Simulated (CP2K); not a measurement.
**C16H21B (SMILES C=C(C)[C@]12C[C@](B3/C=C\C=C/[C@H](C)/C=C\3)(C1)C2): PM3**

What is the vertical singlet–triplet gap of C16H21B at PM3? 

The calculation is run with CP2K 2026.2.

3 further runs of the same task are left out: 1 that didn't finish, 2 set aside as unsound or not needed.

### 1 The system as given

C16H21B: 38 atoms, total charge 0, spin state singlet. As SMILES, `C=C(C)[C@]12C[C@](B3/C=C\C=C/[C@H](C)/C=C\3)(C1)C2`. The coordinates come from a GFN2-xTB relaxation. This is one conformer, not always the lowest.

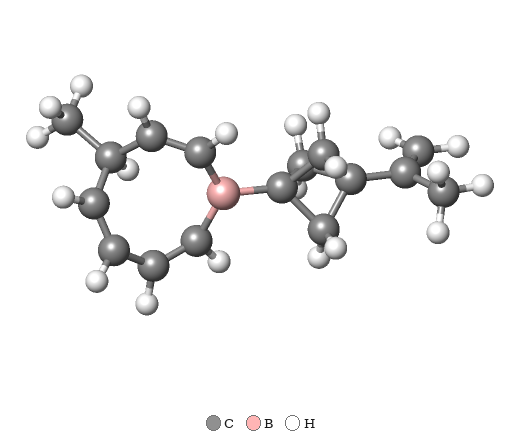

The structure, seen from a chosen angle (carbon grey, boron pink, hydrogen white).

### 2 Energy and gradient at PM3

molecule.xyz

```xyz
38

C     -4.711680     1.110210     1.119660
C     -4.180470     0.389820     0.143100
C     -4.995290    -0.249510    -0.940570
C     -2.719050     0.162210     0.050360
C     -1.630680     0.626130     1.029550
C     -0.860240    -0.137100    -0.089750
B      0.698870    -0.344350    -0.130220
C      1.245310    -1.484830     0.753850
C      2.401020    -2.184720     0.694590
C      3.594160    -1.921060    -0.066810
C      4.170890    -0.733200    -0.278750
C      3.630040     0.569390     0.217500
C      4.729670     1.578290     0.526610
C      2.759740     0.988800    -0.930020
C      1.497920     0.574320    -1.079440
C     -1.991250    -1.195880     0.006480
C     -1.779530     0.610900    -1.087770
H     -4.102390     1.557220     1.886520
H     -5.773080     1.280820     1.189730
H     -4.672850     0.115380    -1.915180
H     -4.853520    -1.329820    -0.925940
H     -6.052490    -0.031260    -0.814410
H     -1.445360     1.696720     1.093350
H     -1.628950     0.170760     2.018030
H      0.515210    -1.912810     1.437540
H      2.463750    -3.109960     1.264280
H      4.112270    -2.807350    -0.416610
H      5.087440    -0.679860    -0.851590
H      3.010890     0.393770     1.101200
H      5.346850     1.757990    -0.351910
H      5.368280     1.208960     1.326180
H      4.294420     2.524070     0.841760
H      3.238190     1.626750    -1.664690
H      0.965410     0.965110    -1.941130
H     -2.036670    -1.797320     0.912650
H     -2.145300    -1.814100    -0.876340
H     -1.627850     1.683810    -1.192120
H     -1.923730     0.141670    -2.059690
```

qs.inp

```
&GLOBAL
   PROJECT qs
   RUN_TYPE ENERGY_FORCE
   PRINT_LEVEL MEDIUM
&END
&FORCE_EVAL
   METHOD QS
   &DFT
      &QS
         METHOD PM3
         EPS_DEFAULT 1.0E-10
         &SE
            &COULOMB
               CUTOFF [angstrom] 50
               RC_RANGE [angstrom] 0
            &END
            &EXCHANGE
               CUTOFF [angstrom] 50
               RC_RANGE [angstrom] 0
            &END
         &END
      &END
      &POISSON
         PERIODIC NONE
         POISSON_SOLVER ANALYTIC
      &END
      &SCF
         SCF_GUESS ATOMIC
         EPS_SCF 1.0E-07
         MAX_SCF 150
         &DIAGONALIZATION
            ALGORITHM STANDARD
         &END
         &MIXING
            METHOD DIRECT_P_MIXING
            ALPHA 0.4
         &END
      &END
      &PRINT
         &MOMENTS
            PERIODIC F
            REFERENCE COM
            MAX_MOMENT 1
         &END
         &MO ON
            ENERGIES T
            OCCUPATION_NUMBERS T
            NDIGITS 6
            &EACH
               QS_SCF 0
            &END
            ADD_LAST NUMERIC
         &END
         &HIRSHFELD OFF
         &END
      &END
   &END
   &SUBSYS
      &CELL
         ABC 21.4 15.6 14.1
         PERIODIC NONE
      &END
      &TOPOLOGY
         COORD_FILE_NAME molecule.xyz
         COORD_FILE_FORMAT XYZ
         &CENTER_COORDINATES
         &END
      &END
   &END
   &PRINT
      &FORCES ON
      &END
   &END
&END
```

Command:

```console
$ OMP_NUM_THREADS=1 cp2k.psmp qs.inp > qs.out
```

The log of the run:

```text
CP2K| version string:                                       CP2K version 2026.2
[...]
 GLOBAL| Method name                                                        CP2K
[...]
 GLOBAL| Run type                                                   ENERGY_FORCE
[...]
                             - Atoms:                                         38
[...]
                             - Spherical basis functions:                     89
[...]
 Number of electrons:                                                         88
[...]
     1 P_Mix/Diag. 0.40E+00    0.0     0.82729310       -56.2487568258 -5.62E+01
[...]
    19 DIIS/Diag.  0.66E-07    0.0     0.00000008       -83.5371153249 -3.41E-13
  *** SCF run converged in    19 steps ***
  Core-core repulsion energy [eV]:                          13998.95969546701235
  Core Hamiltonian energy [eV]:                             -3396.16584522742687
  Two-electron integral energy [eV]:                       -25751.90872322898576
  Electronic energy [eV]:                                  -16272.12020684191884
  Total energy [eV]:                                        -2273.16051137490695
  Atomic reference energy [eV]:                              2278.22709744199028
  Heat of formation [kcal/mol]:                               116.83825960148594
[...]
 SE_DIPOLE| Moment [Debye]         -1.01939337       0.17334067       0.20161699
 SE_DIPOLE| Derivative [a.u.]       0.00000000       0.00000000       0.00000000
 ENERGY| Total FORCE_EVAL ( QS ) energy [hartree]            -83.537115324887168
 FORCES| Atomic forces [hartree/bohr]
 FORCES|   Atom     x               y               z               |f|
 FORCES|      1 -1.92683259E-03  9.36392289E-04  9.90420208E-04   2.36017934E-03
 FORCES|      2  1.37877007E-02 -1.22913307E-02 -1.59817338E-02   2.44252598E-02
 FORCES|      3  9.18361150E-03  7.25463021E-03  1.23747322E-02   1.70323920E-02
 FORCES|      4 -4.77769885E-02  6.73321379E-03  1.81945707E-03   4.82834052E-02
 FORCES|      5  1.23270448E-02  1.27570988E-02  2.20382300E-02   2.82910442E-02
 FORCES|      6  2.85681400E-02 -1.94800603E-03  2.77972670E-03   2.87690846E-02
 FORCES|      7 -5.76343886E-03  1.35583706E-03 -2.80940910E-04   5.92743194E-03
 FORCES|      8  2.19281253E-02 -1.66316030E-02 -5.78578352E-03   2.81234455E-02
 FORCES|      9 -2.40514453E-02  1.75235290E-02 -1.01597773E-03   2.97754647E-02
 FORCES|     10  2.86922209E-03  7.05545097E-03  9.49921345E-04   7.67555694E-03
 FORCES|     11 -1.03961652E-03 -2.58853153E-03  9.53169102E-03   9.93148689E-03
 FORCES|     12  4.68432567E-03 -2.13678405E-03 -1.81712394E-02   1.88865745E-02
 FORCES|     13 -1.01253737E-02 -9.33182385E-03 -3.36382257E-03   1.41746757E-02
[...]
```

It took 1.2 s on 1 thread of Intel Xeon Platinum 8488C (Sapphire Rapids), shared host; peak memory 0.19 GiB.

### 3 The triplet, same level

molecule.xyz is that of step 2.

qs.inp

```
&GLOBAL
 PROJECT qs
 RUN_TYPE ENERGY_FORCE
 PRINT_LEVEL MEDIUM
&END
&FORCE_EVAL
 METHOD QUICKSTEP
 &DFT
  MULTIPLICITY 3
  SPIN_POLARIZED T
  &QS
   METHOD PM3
   EPS_DEFAULT 1.0E-10
   &SE
    &COULOMB
     CUTOFF [angstrom] 50
     RC_RANGE [angstrom] 0
    &END
    &EXCHANGE
     CUTOFF [angstrom] 50
     RC_RANGE [angstrom] 0
    &END
   &END
  &END
  ! isolated system
  &POISSON
   PERIODIC NONE
   POISSON_SOLVER ANALYTIC
  &END
  &SCF
   SCF_GUESS ATOMIC
   EPS_SCF 1.0E-07
   MAX_SCF 50
   &OT
    MINIMIZER DIIS
    PRECONDITIONER FULL_SINGLE_INVERSE
   &END
   &OUTER_SCF
    EPS_SCF 1.0E-07
    MAX_SCF 5
   &END
  &END
  &PRINT
   &MOMENTS
    PERIODIC F
    REFERENCE COM
    MAX_MOMENT 1
   &END
   &MO_CUBES
    NLUMO 5
    NHOMO -1
    WRITE_CUBE F
   &END
   &HIRSHFELD OFF
   &END
  &END
 &END
 ! atoms, cell and kinds
 &SUBSYS
  &CELL
   ABC 21.4 15.6 14.1
   PERIODIC NONE
  &END
  &TOPOLOGY
   COORD_FILE_NAME molecule.xyz
   COORD_FILE_FORMAT XYZ
   &CENTER_COORDINATES
   &END
  &END
 &END
 ! extra output
 &PRINT
  &FORCES ON
  &END
 &END
&END
```

Command:

```console
$ OMP_NUM_THREADS=1 cp2k.psmp -i qs.inp > qs.out 2>&1
```

The log of the run, cut to the lines that bear on the results:

```text
CP2K| version string:                                       CP2K version 2026.2
[...]
 GLOBAL| Method name                                                        CP2K
[...]
 GLOBAL| Run type                                                   ENERGY_FORCE
[...]
                             - Atoms:                                         38
[...]
                             - Spherical basis functions:                     89
[...]
 Number of electrons:                                                         45
[...]
     1 OT DIIS     0.80E-01    0.1     0.06869958       -59.3180351783 -5.93E+01
[...]
    10 OT DIIS     0.80E-01    0.0     0.00000008       -83.4622645361 -1.52E-10
  *** SCF run converged in    10 steps ***
  Core-core repulsion energy [eV]:                          13998.95969546701235
  Core Hamiltonian energy [eV]:                             -3392.44928693682277
  Two-electron integral energy [eV]:                       -25755.26825271838970
  Electronic energy [eV]:                                  -16270.08341329601535
  Total energy [eV]:                                        -2271.12371782900436
  Atomic reference energy [eV]:                              2278.22709744199028
  Heat of formation [kcal/mol]:                               163.80783831186363
[...]
 SE_DIPOLE| Moment [Debye]         -0.89954418       0.12431314       0.09444506
 SE_DIPOLE| Derivative [a.u.]       0.00000000       0.00000000       0.00000000
 *** WARNING in qs_scf_post_se.F:140 :: Printing of MO cube files not ***
 *** implemented for Semi-Empirical method.                           ***
 ENERGY| Total FORCE_EVAL ( QS ) energy [hartree]            -83.462264536184477
[...]
```

Run time: 5.1 s. Hardware: 1 thread of Intel Xeon Platinum 8488C (Sapphire Rapids), shared host; peak memory 0.19 GiB.

### 4 Summary of results

Level: PM3.

| quantity | value |
| --- | --- |
| singlet: total energy | -83.53712 Eh |
| singlet: dipole moment | 1.05 D |
| singlet: HOMO energy | -9.37 eV |
| singlet: heat of formation at this unrelaxed shape | 116.8 kcal/mol |
| singlet: largest force on an atom | 2.483 eV/Å |
| triplet: total energy | -83.46226 Eh |
| triplet: dipole moment | 0.91 D |
| triplet: heat of formation at this unrelaxed shape | 163.8 kcal/mol |
| triplet: largest force on an atom | 8.089 eV/Å |
| vertical energy of the triplet above the singlet | 2.037 eV |

**Reading.** At this shape the triplet lies 2.04 eV (197 kJ/mol) above the singlet. The largest force (singlet) is 2.48 eV/Å: the shape isn't a stationary point for this species at this level.
